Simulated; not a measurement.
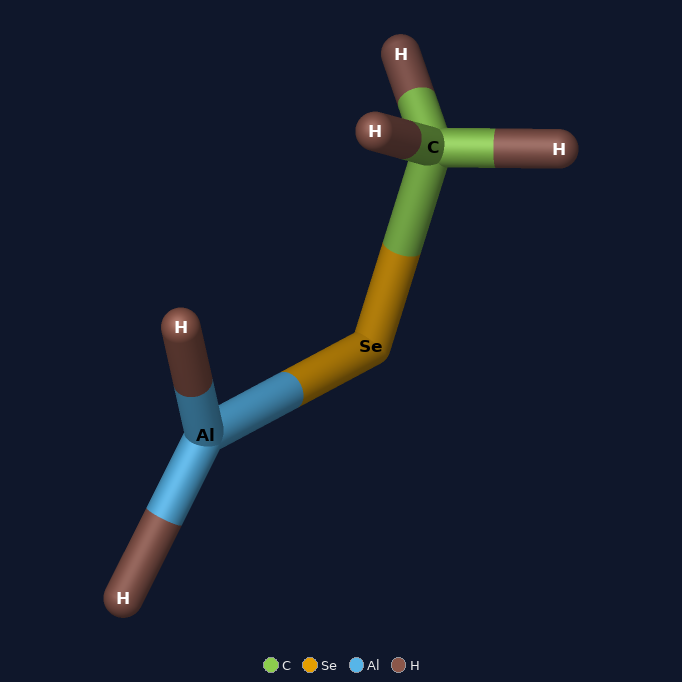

Starting geometry of the run.

The calculation was set up as follows.

```yaml
crystal:
  periodic: [false, false, false]
  atoms:
    - {symbol: C, position_ang: [-0.473501, 1.175824, -0.682168]}
    - {symbol: Se, position_ang: [-0.596310, 0.486906, 1.152948]}
    - {symbol: Al, position_ang: [0.590116, -1.465565, 0.893728]}
    - {symbol: H, position_ang: [0.013851, 2.147657, -0.647676]}
    - {symbol: H, position_ang: [-1.482705, 1.278934, -1.074606]}
    - {symbol: H, position_ang: [0.100202, 0.495145, -1.307894]}
    - {symbol: H, position_ang: [1.174370, -1.776077, -0.546664]}
    - {symbol: H, position_ang: [0.766076, -2.399824, 2.156732]}
basis:
  gaussian: {orbitals: def2-SVP}
hamiltonian: {xc: {name: BLYP}, dispersion: d3bj}
md: {timestep: 1 fs, n_steps: 30, ensemble: nvt_langevin, temperature: 500, initial_velocities: maxwell_boltzmann, friction: 0.01, seed: 797}
```

Command:

```sh
dft run in.yaml --threads 2 --pin off --events-out ev --progress --plain --max-ram 20480MiB --backend cpu
```

What the program printed (its end):

```
mean field -73054.61251405 eV, -2684.7074916964 hartree, gradient 1.7e-5 eV, S^2 0.000000; 1 other end points of the search recorded, 0 dependent functions left out
the calculation of the forces begins
reference -73054.61283879 eV, -2684.7075036305 hartree; 29, 29 occupied and 60, 60 virtual orbitals, 987 factors
md step    30: t =    30.00 fs  T =   315.5 K  F+E_penalty+E_count = -73054.96177733 eV  E_kin = 0.326231 eV  (27 SCF iters, 3 dispersion substeps)
Total energy: -73054.96210207 eV, -2684.7203388193 hartree
Atom 0 at    -0.458634     1.211023    -0.738280 Å, force    -1.746296     1.639784     0.782127 eV/Å
Atom 1 at    -0.546639     0.534254     1.190273 Å, force     0.557076    -0.496988    -0.628276 eV/Å
Atom 2 at     0.634028    -1.518630     0.699572 Å, force    -0.287797     1.194977    -0.434639 eV/Å
Atom 3 at    -0.168268     2.298278    -0.825348 Å, force     0.416100    -0.773692     0.361487 eV/Å
Atom 4 at    -1.532479     1.240222    -1.044440 Å, force     0.274201    -0.321369    -0.036484 eV/Å
Atom 5 at     0.082129     0.559949    -1.391934 Å, force     0.819845    -0.652493    -0.602047 eV/Å
Atom 6 at     1.433182    -1.327484    -0.712671 Å, force    -0.168288    -0.360463     0.425956 eV/Å
Atom 7 at     0.444970    -2.746577     1.657361 Å, force     0.135158    -0.229757     0.131876 eV/Å
Dipole moment:     0.051894    -0.051768    -0.194434 e Å
```

The calculation finished and met its thresholds.

The run behind this (8 atoms in its input) took 30 s of wall time on 2 threads (processor not recorded). The program was a development build.
